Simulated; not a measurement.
# Lattice vibrations of Sb along high-symmetry lines

A single layer of Sb with a hexagonal cell, 1.6 Å from its lowest to its highest nuclei; a = 4.123 Å in the plane. The plot shows phonons computed with PBE from force constants that density-functional perturbation theory gave on 3 × 3 × 1 wavevectors (a plane-wave cutoff of 420 eV and 9 × 9 × 1 k-points). Acoustic and optical branches have colours of their own.

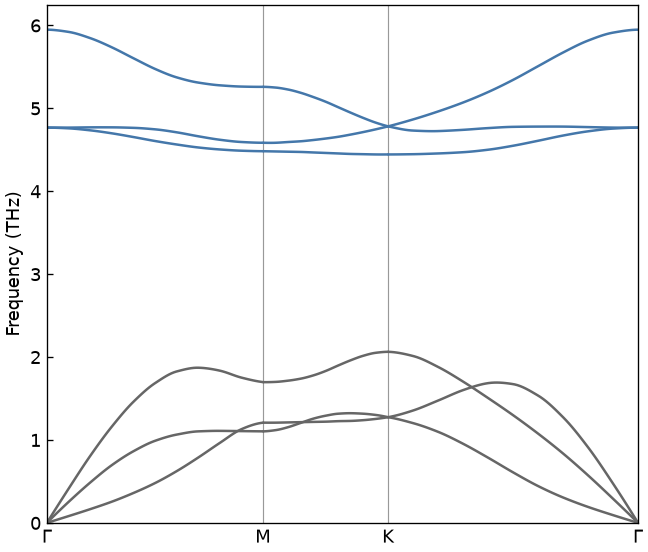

## Read from the plot

1. How many atoms does the primitive cell hold, judging by the number of branches?
2. What is the highest frequency on the path, in THz and in cm⁻¹?
3. What is the widest gap in the spectrum on these lines?

## Answers

1. Two: there are 6 branches, three for each atom.
2. 5.95 THz, which is 198 cm⁻¹.
3. It runs from 2.06 to 4.44 THz, with three branches below it.

Cost of the run (DFPT phonons, PBE, Sb, 2 atoms, k-mesh 9×9×1, cutoff 420 eV, q-mesh 3×3×1): 60 s of wall time on 8 threads of Arm Neoverse V1, shared host.
